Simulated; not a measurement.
# Pb adsorbed on Ta: density of states

Pb on a (110) slab of Ta, 4 metal layers, one Pb atom per 2 × 2 cell, in a hollow between four metal atoms. Calculated with the PBE functional (a plane-wave cutoff of 420 eV and 8 × 8 × 1 k-points). Curves are smoothed (Gaussian, σ = 0.15 eV).

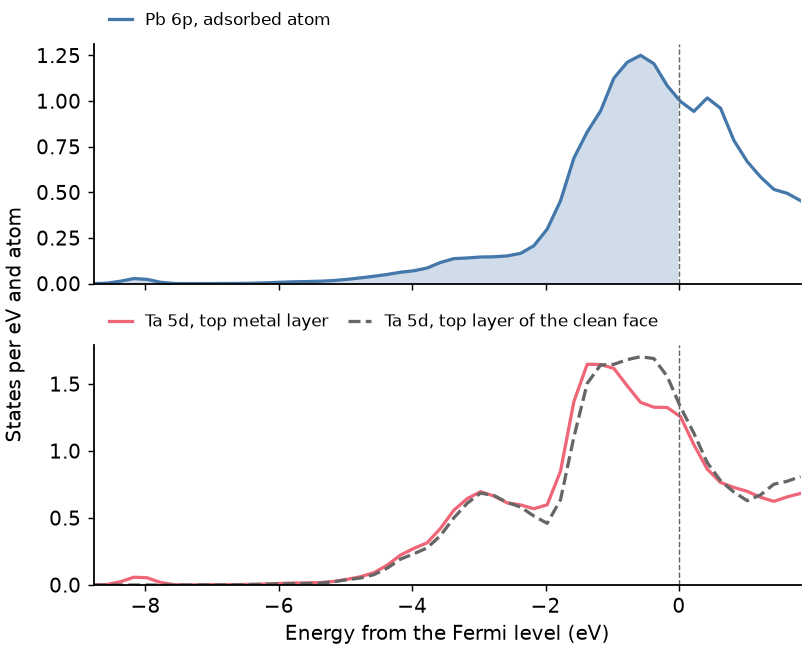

The filled Pb 6p states hold 2.2 electrons and peak at −0.6 eV. Counted from −8.8 eV up, the filled Ta 5d states of the top metal layer are centred at −1.7 eV, against −1.6 eV without Pb. The work function is 4.38 eV, against 4.79 eV for the clean face.

Spin–orbit coupling is left out. It splits the 6p states of Pb by over 1 eV, so the real states there look different.

What the underlying runs cost (PBE, cutoff 420 eV), all on 8 threads of Arm Neoverse V1, shared host:

| run | formula | atoms | k-mesh | wall time |
| --- | --- | --- | --- | --- |
| relaxation of atoms and DOS | Ta | 4 | 16×16×1 | 16 s |
| SCF, states at listed k-points and DOS | Ta16Pb | 17 | 8×8×1 | 2.4 min |
